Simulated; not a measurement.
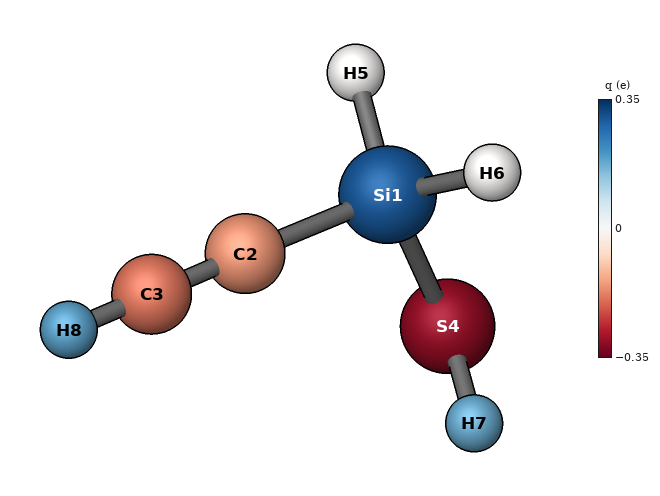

Atoms are coloured by their Mulliken charges. The geometry was computed by an optimisation with PBE0-D4/def2-TZVP. No frequency run is at hand to confirm it as a minimum. Properties computed with RKS PBE0-D4/def2-TZVP.

Q: Which atom carries the highest charge (most positive or least negative)?

A: Si1 (0.30 e).

Q: And the lowest?

A: S4 (−0.30 e).

Give the Mulliken charges atom by atom.

```json
{"atom": "Si1", "value (e)": "0.30"}
{"atom": "C2", "value (e)": "−0.15"}
{"atom": "C3", "value (e)": "−0.18"}
{"atom": "S4", "value (e)": "−0.30"}
{"atom": "H5", "value (e)": "0.00"}
{"atom": "H6", "value (e)": "−0.01"}
{"atom": "H7", "value (e)": "0.17"}
{"atom": "H8", "value (e)": "0.18"}
```

Mulliken values depend strongly on the basis set and can even reverse the polarity of a bond.

Time and hardware: the PBE0-D4/def2-TZVP run behind this (8 atoms in its input) took 24 s of wall time on 2 threads of Intel Xeon Platinum 8223CL. The host was shared, and the program was a development build.
